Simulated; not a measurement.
System: Cs$_{4}$C, space group P-43m (No. 215), 5 atoms in the cell.

```cif
data_structure
_symmetry_space_group_name_H-M 'P 1'
_symmetry_Int_Tables_number 1
_cell_length_a 7.5899
_cell_length_b 7.5899
_cell_length_c 7.5899
_cell_angle_alpha 90.000
_cell_angle_beta 90.000
_cell_angle_gamma 90.000
_cell_volume 437.23
loop_
_atom_site_label
_atom_site_type_symbol
_atom_site_fract_x
_atom_site_fract_y
_atom_site_fract_z
_atom_site_occupancy
Cs1 Cs 0.22959 0.22959 0.22959 1
Cs2 Cs 0.77041 0.77041 0.22959 1
Cs3 Cs 0.22959 0.77041 0.77041 1
Cs4 Cs 0.77041 0.22959 0.77041 1
C1 C 0.00000 0.00000 0.00000 1
```

DFT PBE, scalar-relativistic, plane waves, PAW, spin-polarised, 6×6×6 k mesh, 420 eV cutoff, Gaussian smearing of 0.1 eV.

What will the band structure and density of states look like? The path is Γ–X–M–Γ–R–X|R–M.

A metal: bands cross the Fermi level along this path. At Γ the nearest levels lie 0.08 eV below and 1.06 eV above the Fermi level. 3 bands within 1.5 eV of the Fermi level are narrower than 0.3 eV along the path; they lie between −1.6 and −1.4 eV and signal localised states. The density of states at the Fermi level isn't well fixed here: it changes fast, and within 0.3 eV it runs from 3.1 to 7.4 per eV and cell.

The structure is an invented one, so it need not be a known or stable phase.

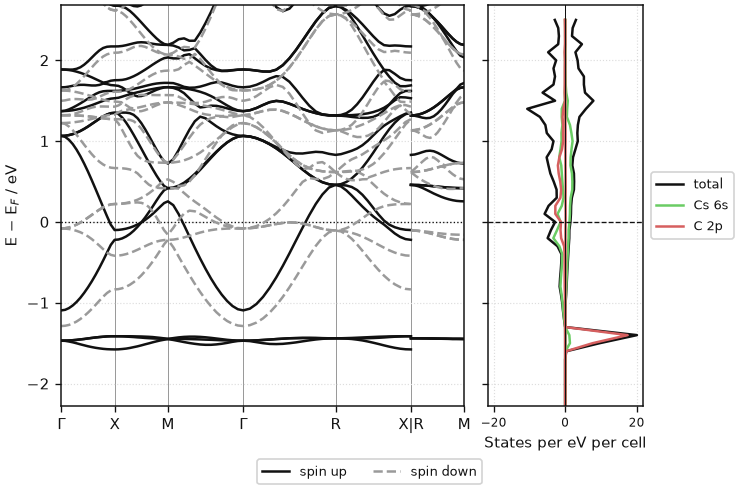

Band structure and density of states. Energies are counted from the Fermi level. The partial curves are projected on Löwdin-orthogonalised atomic shells; they sum to less than the total at higher energies, where shells without a projector contribute. Spin-down states are drawn negative.

The run behind this (5 atoms in its input, 3 SCF iterations) took 9.2 min (wall time) on one thread of Arm Neoverse N1, with a peak memory of 1.4 GiB. Command: `dft run input.yaml --threads 1 --pin off --max-ram 2048MiB --backend cpu --events-out ev --progress --plain --runs-dir out`. The host was shared, and the program was a development build.
